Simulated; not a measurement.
## Molecular dynamics of CH₇AlFNS (part 2 of 3)

Continued. System: CH₇AlFNS. Method: UKS B3LYP-D4/6-31G. It belongs to a series of runs on one base structure; here: dynamics from the start.

Geometry of the input (Å):
```
Al -0.5935  0.1787  -0.2255
S  1.8273  0.3842  -1.2573
C  -1.2163  -1.6795  -0.4772
F  -1.3176  1.6262  -0.5652
H  1.4882  0.8997  0.4285
N  0.6561  0.9247  1.4764
H  1.4910  1.5686  -1.7409
H  -0.7968  -2.0692  -1.4098
H  -0.8648  -2.3347  0.3215
H  -2.3017  -1.7850  -0.5437
H  0.5438  1.8891  1.7671
H  1.0843  0.3971  2.2260
```

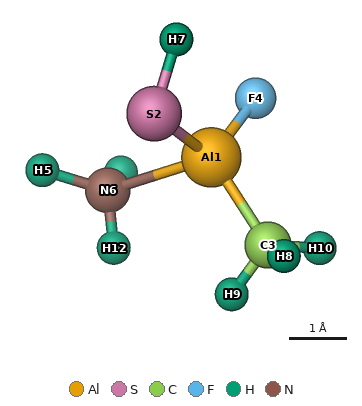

Figure 1. The geometry at step 111 of the log (ball-and-stick view, seen at a tilt; atoms are numbered from 1 in the order of the input).

Output, continued
```
md step    72: t =    36.00 fs  T =   809.7 K  F+E_penalty+E_count = -22792.32891346 eV  E_kin = 1.046584 eV  conserved = -22791.28232982 eV  (26 SCF iters, 3 dispersion substeps)
md step    73: t =    36.50 fs  T =   916.5 K  F+E_penalty+E_count = -22792.46855613 eV  E_kin = 1.184682 eV  conserved = -22791.28387406 eV  (26 SCF iters, 3 dispersion substeps)
md step    74: t =    37.00 fs  T =  1020.0 K  F+E_penalty+E_count = -22792.60426677 eV  E_kin = 1.318463 eV  conserved = -22791.28580421 eV  (26 SCF iters, 3 dispersion substeps)
md step    75: t =    37.50 fs  T =  1098.7 K  F+E_penalty+E_count = -22792.70841657 eV  E_kin = 1.420241 eV  conserved = -22791.28817509 eV  (25 SCF iters, 3 dispersion substeps)
md step    76: t =    38.00 fs  T =  1128.4 K  F+E_penalty+E_count = -22792.74932401 eV  E_kin = 1.458524 eV  conserved = -22791.29080020 eV  (26 SCF iters, 3 dispersion substeps)
md step    77: t =    38.50 fs  T =  1085.9 K  F+E_penalty+E_count = -22792.69611475 eV  E_kin = 1.403614 eV  conserved = -22791.29250118 eV  (26 SCF iters, 3 dispersion substeps)
md step    78: t =    39.00 fs  T =   965.7 K  F+E_penalty+E_count = -22792.53858906 eV  E_kin = 1.248298 eV  conserved = -22791.29029081 eV  (25 SCF iters, 3 dispersion substeps)
md step    79: t =    39.50 fs  T =   810.1 K  F+E_penalty+E_count = -22792.32899552 eV  E_kin = 1.047099 eV  conserved = -22791.28189678 eV  (25 SCF iters, 3 dispersion substeps)
md step    80: t =    40.00 fs  T =   718.6 K  F+E_penalty+E_count = -22792.20221624 eV  E_kin = 0.928825 eV  conserved = -22791.27339142 eV  (25 SCF iters, 3 dispersion substeps)
md step    81: t =    40.50 fs  T =   776.8 K  F+E_penalty+E_count = -22792.28013563 eV  E_kin = 1.004076 eV  conserved = -22791.27605922 eV  (26 SCF iters, 3 dispersion substeps)
md step    82: t =    41.00 fs  T =   956.0 K  F+E_penalty+E_count = -22792.52303033 eV  E_kin = 1.235672 eV  conserved = -22791.28735872 eV  (25 SCF iters, 3 dispersion substeps)
md step    83: t =    41.50 fs  T =  1136.4 K  F+E_penalty+E_count = -22792.76373396 eV  E_kin = 1.468864 eV  conserved = -22791.29486979 eV  (24 SCF iters, 3 dispersion substeps)
md step    84: t =    42.00 fs  T =  1223.6 K  F+E_penalty+E_count = -22792.87646740 eV  E_kin = 1.581582 eV  conserved = -22791.29488577 eV  (24 SCF iters, 3 dispersion substeps)
md step    85: t =    42.50 fs  T =  1200.1 K  F+E_penalty+E_count = -22792.84244604 eV  E_kin = 1.551297 eV  conserved = -22791.29114933 eV  (26 SCF iters, 3 dispersion substeps)
md step    86: t =    43.00 fs  T =  1097.7 K  F+E_penalty+E_count = -22792.70591362 eV  E_kin = 1.418858 eV  conserved = -22791.28705578 eV  (26 SCF iters, 3 dispersion substeps)
md step    87: t =    43.50 fs  T =   959.3 K  F+E_penalty+E_count = -22792.52384154 eV  E_kin = 1.240004 eV  conserved = -22791.28383729 eV  (25 SCF iters, 3 dispersion substeps)
md step    88: t =    44.00 fs  T =   821.9 K  F+E_penalty+E_count = -22792.34404724 eV  E_kin = 1.062439 eV  conserved = -22791.28160802 eV  (26 SCF iters, 3 dispersion substeps)
md step    89: t =    44.50 fs  T =   712.2 K  F+E_penalty+E_count = -22792.20084491 eV  E_kin = 0.920605 eV  conserved = -22791.28024037 eV  (26 SCF iters, 3 dispersion substeps)
md step    90: t =    45.00 fs  T =   646.8 K  F+E_penalty+E_count = -22792.11564700 eV  E_kin = 0.835996 eV  conserved = -22791.27965097 eV  (26 SCF iters, 3 dispersion substeps)
md step    91: t =    45.50 fs  T =   632.8 K  F+E_penalty+E_count = -22792.09776077 eV  E_kin = 0.817980 eV  conserved = -22791.27978109 eV  (25 SCF iters, 3 dispersion substeps)
md step    92: t =    46.00 fs  T =   669.0 K  F+E_penalty+E_count = -22792.14525986 eV  E_kin = 0.864736 eV  conserved = -22791.28052412 eV  (25 SCF iters, 3 dispersion substeps)
md step    93: t =    46.50 fs  T =   746.5 K  F+E_penalty+E_count = -22792.24670053 eV  E_kin = 0.964966 eV  conserved = -22791.28173448 eV  (25 SCF iters, 3 dispersion substeps)
md step    94: t =    47.00 fs  T =   851.1 K  F+E_penalty+E_count = -22792.38343042 eV  E_kin = 1.100082 eV  conserved = -22791.28334847 eV  (26 SCF iters, 3 dispersion substeps)
md step    95: t =    47.50 fs  T =   963.3 K  F+E_penalty+E_count = -22792.53078519 eV  E_kin = 1.245215 eV  conserved = -22791.28557033 eV  (26 SCF iters, 3 dispersion substeps)
md step    96: t =    48.00 fs  T =  1057.4 K  F+E_penalty+E_count = -22792.65574390 eV  E_kin = 1.366846 eV  conserved = -22791.28889744 eV  (25 SCF iters, 3 dispersion substeps)
md step    97: t =    48.50 fs  T =  1097.2 K  F+E_penalty+E_count = -22792.71158852 eV  E_kin = 1.418207 eV  conserved = -22791.29338164 eV  (26 SCF iters, 3 dispersion substeps)
md step    98: t =    49.00 fs  T =  1040.7 K  F+E_penalty+E_count = -22792.64173412 eV  E_kin = 1.345166 eV  conserved = -22791.29656763 eV  (26 SCF iters, 3 dispersion substeps)
md step    99: t =    49.50 fs  T =   873.2 K  F+E_penalty+E_count = -22792.42097029 eV  E_kin = 1.128642 eV  conserved = -22791.29232846 eV  (26 SCF iters, 3 dispersion substeps)
md step   100: t =    50.00 fs  T =   665.0 K  F+E_penalty+E_count = -22792.13825327 eV  E_kin = 0.859583 eV  conserved = -22791.27867002 eV  (25 SCF iters, 3 dispersion substeps)
md step   101: t =    50.50 fs  T =   565.9 K  F+E_penalty+E_count = -22792.00166550 eV  E_kin = 0.731449 eV  conserved = -22791.27021611 eV  (25 SCF iters, 3 dispersion substeps)
md step   102: t =    51.00 fs  T =   657.6 K  F+E_penalty+E_count = -22792.12964146 eV  E_kin = 0.850019 eV  conserved = -22791.27962255 eV  (26 SCF iters, 3 dispersion substeps)
md step   103: t =    51.50 fs  T =   848.3 K  F+E_penalty+E_count = -22792.38960358 eV  E_kin = 1.096538 eV  conserved = -22791.29306548 eV  (25 SCF iters, 3 dispersion substeps)
md step   104: t =    52.00 fs  T =   988.7 K  F+E_penalty+E_count = -22792.57468764 eV  E_kin = 1.277973 eV  conserved = -22791.29671467 eV  (24 SCF iters, 3 dispersion substeps)
md step   105: t =    52.50 fs  T =  1014.5 K  F+E_penalty+E_count = -22792.60437804 eV  E_kin = 1.311375 eV  conserved = -22791.29300262 eV  (25 SCF iters, 3 dispersion substeps)
md step   106: t =    53.00 fs  T =   947.5 K  F+E_penalty+E_count = -22792.51277344 eV  E_kin = 1.224790 eV  conserved = -22791.28798371 eV  (26 SCF iters, 3 dispersion substeps)
md step   107: t =    53.50 fs  T =   836.5 K  F+E_penalty+E_count = -22792.36548194 eV  E_kin = 1.081205 eV  conserved = -22791.28427718 eV  (25 SCF iters, 3 dispersion substeps)
md step   108: t =    54.00 fs  T =   722.3 K  F+E_penalty+E_count = -22792.21574614 eV  E_kin = 0.933681 eV  conserved = -22791.28206499 eV  (26 SCF iters, 3 dispersion substeps)
md step   109: t =    54.50 fs  T =   631.5 K  F+E_penalty+E_count = -22792.09712808 eV  E_kin = 0.816265 eV  conserved = -22791.28086272 eV  (26 SCF iters, 3 dispersion substeps)
md step   110: t =    55.00 fs  T =   578.8 K  F+E_penalty+E_count = -22792.02847318 eV  E_kin = 0.748185 eV  conserved = -22791.28028799 eV  (26 SCF iters, 3 dispersion substeps)
md step   111: t =    55.50 fs  T =   571.4 K  F+E_penalty+E_count = -22792.01883149 eV  E_kin = 0.738640 eV  conserved = -22791.28019170 eV  (26 SCF iters, 3 dispersion substeps)
md step   112: t =    56.00 fs  T =   610.4 K  F+E_penalty+E_count = -22792.06959838 eV  E_kin = 0.789039 eV  conserved = -22791.28055976 eV  (26 SCF iters, 3 dispersion substeps)
md step   113: t =    56.50 fs  T =   691.2 K  F+E_penalty+E_count = -22792.17483365 eV  E_kin = 0.893408 eV  conserved = -22791.28142526 eV  (26 SCF iters, 3 dispersion substeps)
md step   114: t =    57.00 fs  T =   803.0 K  F+E_penalty+E_count = -22792.32084128 eV  E_kin = 1.037926 eV  conserved = -22791.28291511 eV  (27 SCF iters, 3 dispersion substeps)
md step   115: t =    57.50 fs  T =   927.7 K  F+E_penalty+E_count = -22792.48447629 eV  E_kin = 1.199092 eV  conserved = -22791.28538470 eV  (26 SCF iters, 3 dispersion substeps)
md step   116: t =    58.00 fs  T =  1036.2 K  F+E_penalty+E_count = -22792.62868725 eV  E_kin = 1.339343 eV  conserved = -22791.28934470 eV  (25 SCF iters, 3 dispersion substeps)
md step   117: t =    58.50 fs  T =  1085.4 K  F+E_penalty+E_count = -22792.69752949 eV  E_kin = 1.402990 eV  conserved = -22791.29453987 eV  (26 SCF iters, 3 dispersion substeps)
md step   118: t =    59.00 fs  T =  1027.1 K  F+E_penalty+E_count = -22792.62538643 eV  E_kin = 1.327586 eV  conserved = -22791.29779996 eV  (26 SCF iters, 3 dispersion substeps)
md step   119: t =    59.50 fs  T =   848.6 K  F+E_penalty+E_count = -22792.38923098 eV  E_kin = 1.096893 eV  conserved = -22791.29233768 eV  (25 SCF iters, 3 dispersion substeps)
md step   120: t =    60.00 fs  T =   636.1 K  F+E_penalty+E_count = -22792.09932535 eV  E_kin = 0.822170 eV  conserved = -22791.27715534 eV  (26 SCF iters, 3 dispersion substeps)
md step   121: t =    60.50 fs  T =   555.0 K  F+E_penalty+E_count = -22791.98686695 eV  E_kin = 0.717438 eV  conserved = -22791.26942868 eV  (26 SCF iters, 3 dispersion substeps)
md step   122: t =    61.00 fs  T =   680.9 K  F+E_penalty+E_count = -22792.16093613 eV  E_kin = 0.880159 eV  conserved = -22791.28077731 eV  (26 SCF iters, 3 dispersion substeps)
md step   123: t =    61.50 fs  T =   901.8 K  F+E_penalty+E_count = -22792.46013338 eV  E_kin = 1.165726 eV  conserved = -22791.29440712 eV  (26 SCF iters, 3 dispersion substeps)
md step   124: t =    62.00 fs  T =  1061.4 K  F+E_penalty+E_count = -22792.66919426 eV  E_kin = 1.372011 eV  conserved = -22791.29718351 eV  (25 SCF iters, 3 dispersion substeps)
md step   125: t =    62.50 fs  T =  1101.0 K  F+E_penalty+E_count = -22792.71610678 eV  E_kin = 1.423112 eV  conserved = -22791.29299519 eV  (25 SCF iters, 3 dispersion substeps)
md step   126: t =    63.00 fs  T =  1046.5 K  F+E_penalty+E_count = -22792.64072256 eV  E_kin = 1.352648 eV  conserved = -22791.28807417 eV  (26 SCF iters, 3 dispersion substeps)
md step   127: t =    63.50 fs  T =   945.6 K  F+E_penalty+E_count = -22792.50699786 eV  E_kin = 1.222286 eV  conserved = -22791.28471202 eV  (25 SCF iters, 3 dispersion substeps)
md step   128: t =    64.00 fs  T =   835.7 K  F+E_penalty+E_count = -22792.36301167 eV  E_kin = 1.080224 eV  conserved = -22791.28278759 eV  (25 SCF iters, 3 dispersion substeps)
md step   129: t =    64.50 fs  T =   740.0 K  F+E_penalty+E_count = -22792.23809307 eV  E_kin = 0.956474 eV  conserved = -22791.28161944 eV  (26 SCF iters, 3 dispersion substeps)
md step   130: t =    65.00 fs  T =   673.1 K  F+E_penalty+E_count = -22792.15085028 eV  E_kin = 0.870112 eV  conserved = -22791.28073869 eV  (26 SCF iters, 3 dispersion substeps)
md step   131: t =    65.50 fs  T =   646.3 K  F+E_penalty+E_count = -22792.11539518 eV  E_kin = 0.835344 eV  conserved = -22791.28005070 eV  (26 SCF iters, 3 dispersion substeps)
md step   132: t =    66.00 fs  T =   667.5 K  F+E_penalty+E_count = -22792.14253010 eV  E_kin = 0.862773 eV  conserved = -22791.27975675 eV  (26 SCF iters, 3 dispersion substeps)
md step   133: t =    66.50 fs  T =   739.9 K  F+E_penalty+E_count = -22792.23665982 eV  E_kin = 0.956453 eV  conserved = -22791.28020664 eV  (27 SCF iters, 3 dispersion substeps)
md step   134: t =    67.00 fs  T =   857.7 K  F+E_penalty+E_count = -22792.39049198 eV  E_kin = 1.108692 eV  conserved = -22791.28180046 eV  (25 SCF iters, 3 dispersion substeps)
md step   135: t =    67.50 fs  T =  1001.3 K  F+E_penalty+E_count = -22792.57923553 eV  E_kin = 1.294274 eV  conserved = -22791.28496110 eV  (26 SCF iters, 3 dispersion substeps)
md step   136: t =    68.00 fs  T =  1133.6 K  F+E_penalty+E_count = -22792.75529273 eV  E_kin = 1.465333 eV  conserved = -22791.28996016 eV  (26 SCF iters, 3 dispersion substeps)
md step   137: t =    68.50 fs  T =  1200.0 K  F+E_penalty+E_count = -22792.84717474 eV  E_kin = 1.551178 eV  conserved = -22791.29599668 eV  (26 SCF iters, 3 dispersion substeps)
md step   138: t =    69.00 fs  T =  1143.5 K  F+E_penalty+E_count = -22792.77725369 eV  E_kin = 1.478079 eV  conserved = -22791.29917442 eV  (26 SCF iters, 3 dispersion substeps)
md step   139: t =    69.50 fs  T =   953.0 K  F+E_penalty+E_count = -22792.52438482 eV  E_kin = 1.231911 eV  conserved = -22791.29247338 eV  (25 SCF iters, 3 dispersion substeps)
md step   140: t =    70.00 fs  T =   726.5 K  F+E_penalty+E_count = -22792.21560663 eV  E_kin = 0.939067 eV  conserved = -22791.27653998 eV  (25 SCF iters, 3 dispersion substeps)
md step   141: t =    70.50 fs  T =   634.0 K  F+E_penalty+E_count = -22792.08983544 eV  E_kin = 0.819549 eV  conserved = -22791.27028610 eV  (26 SCF iters, 3 dispersion substeps)
md step   142: t =    71.00 fs  T =   737.2 K  F+E_penalty+E_count = -22792.23554609 eV  E_kin = 0.952878 eV  conserved = -22791.28266805 eV  (26 SCF iters, 3 dispersion substeps)
md step   143: t =    71.50 fs  T =   914.5 K  F+E_penalty+E_count = -22792.47701739 eV  E_kin = 1.182064 eV  conserved = -22791.29495357 eV  (26 SCF iters, 3 dispersion substeps)
md step   144: t =    72.00 fs  T =  1022.0 K  F+E_penalty+E_count = -22792.61704029 eV  E_kin = 1.321050 eV  conserved = -22791.29599004 eV  (27 SCF iters, 3 dispersion substeps)
md step   145: t =    72.50 fs  T =  1020.4 K  F+E_penalty+E_count = -22792.60992318 eV  E_kin = 1.318915 eV  conserved = -22791.29100804 eV  (26 SCF iters, 3 dispersion substeps)
md step   146: t =    73.00 fs  T =   946.2 K  F+E_penalty+E_count = -22792.50917014 eV  E_kin = 1.223035 eV  conserved = -22791.28613495 eV  (25 SCF iters, 3 dispersion substeps)
md step   147: t =    73.50 fs  T =   847.8 K  F+E_penalty+E_count = -22792.37915664 eV  E_kin = 1.095887 eV  conserved = -22791.28326980 eV  (25 SCF iters, 3 dispersion substeps)
md step   148: t =    74.00 fs  T =   757.1 K  F+E_penalty+E_count = -22792.26064342 eV  E_kin = 0.978609 eV  conserved = -22791.28203413 eV  (26 SCF iters, 3 dispersion substeps)
md step   149: t =    74.50 fs  T =   688.9 K  F+E_penalty+E_count = -22792.17212828 eV  E_kin = 0.890516 eV  conserved = -22791.28161273 eV  (26 SCF iters, 3 dispersion substeps)
these checks for a lower state are left out or cut short: starts, cluster_reference, orbital_swaps, neighbouring_geometries, increment
909 factors; integrals over basis functions are off by at most 1.8e-4 eV
mean field -22791.76436418 eV, -837.5818915709 hartree, gradient 7.2e-5 eV, S^2 0.000000; 0 other end points of the search recorded, 0 dependent functions left out
the calculation of the forces begins
reference -22791.76464860 eV, -837.5819020232 hartree; 29, 29 occupied and 38, 38 virtual orbitals, 909 factors
909 factors; integrals over basis functions are off by at most 1.8e-4 eV
mean field evaluation 896: about -22791.7644 eV, gradient 7.2e-5 eV
mean field -22791.76436418 eV, -837.5818915709 hartree, gradient 7.2e-5 eV, S^2 0.000000; 1 other end points of the search recorded, 0 dependent functions left out
the calculation of the forces begins
reference -22791.76464860 eV, -837.5819020232 hartree; 29, 29 occupied and 38, 38 virtual orbitals, 909 factors
md step   150: t =    75.00 fs  T =   649.0 K  F+E_penalty+E_count = -22792.12031487 eV  E_kin = 0.838884 eV  conserved = -22791.28143044 eV  (27 SCF iters, 3 dispersion substeps)
```

Run time: the B3LYP-D4/6-31G dynamics run behind this (12 atoms in its input) needed 16 min on one thread of Arm Neoverse V1, with a peak memory of 0.23 GiB. The command was `dft run input.yaml --threads 1 --pin off --max-ram 2048MiB --backend cpu --events-out ev --progress --plain --runs-dir out`. The host was shared, so the time is rough. The program was a development build.
